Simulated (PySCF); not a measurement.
Consider C$_{6}$H$_{12}$N$_{2}$Si.

Input

```
{"job": {"kind": "nmr", "xc": "PBE0", "basis": "pcSseg-1"}, "charge": 0, "multiplicity": 1}
C     -2.680946     1.779750    -0.470344
N     -1.858138     1.071534     0.144816
Si    -1.516515    -0.619709     0.176830
C      0.321887    -0.823580    -0.316050
C      0.633630    -2.310829    -0.468945
C      1.290603    -0.209186     0.696458
C      1.227794     1.322305     0.718290
C      2.129069     1.857156     1.702069
N      2.853654     2.263941     2.488188
H     -3.414594     1.402429    -1.187406
H     -2.693164     2.853697    -0.298389
H     -1.713536    -0.953764     1.586875
H     -2.330996    -1.478437    -0.693478
H      0.502428    -0.345669    -1.286102
H      0.488430    -2.830250     0.476217
H      1.667184    -2.460278    -0.780889
H     -0.013776    -2.771173    -1.211617
H      2.312924    -0.514401     0.448837
H      1.069625    -0.593173     1.695175
H      0.212892     1.650785     0.954229
H      1.502621     1.725795    -0.261220
```

Run with:

```sh
OMP_NUM_THREADS=1 python probes_run.py task.json out
```

Geometry: GFN2-xTB.

These are results of PBE0/pcSseg-1, SCF density, gas phase, non-relativistic (PySCF), not measurements.

**What will maps of the electron density and electron localisation function show?**

C–N (1.14 Å): the density is about 3.6 e/Å³ at the midpoint; the ELF peaks at about 0.85 between the atoms (a multiple bond).
C–C (1.44 Å): ρ at the midpoint is about 1.9 e/Å³; the ELF peaks at about 0.95 between the atoms (a covalent bond).

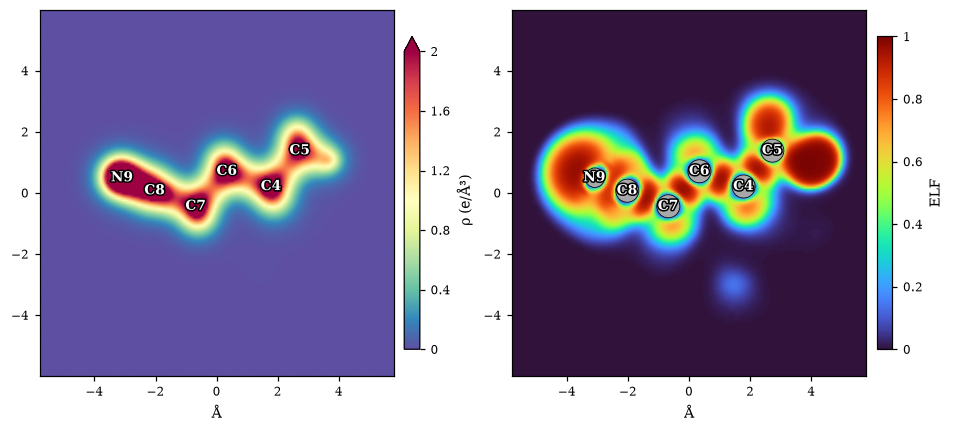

Computed electron density and electron localisation function on the plane of atoms C6, C7 and C8, in this order. Grey discs cover the atomic cores in the ELF map. 

The PBE0/pcSseg-1 NMR shielding run behind this (21 atoms in its input) needed 53 s on one thread of Arm Neoverse V2, with a peak memory of 0.93 GiB. The host was shared with other jobs.
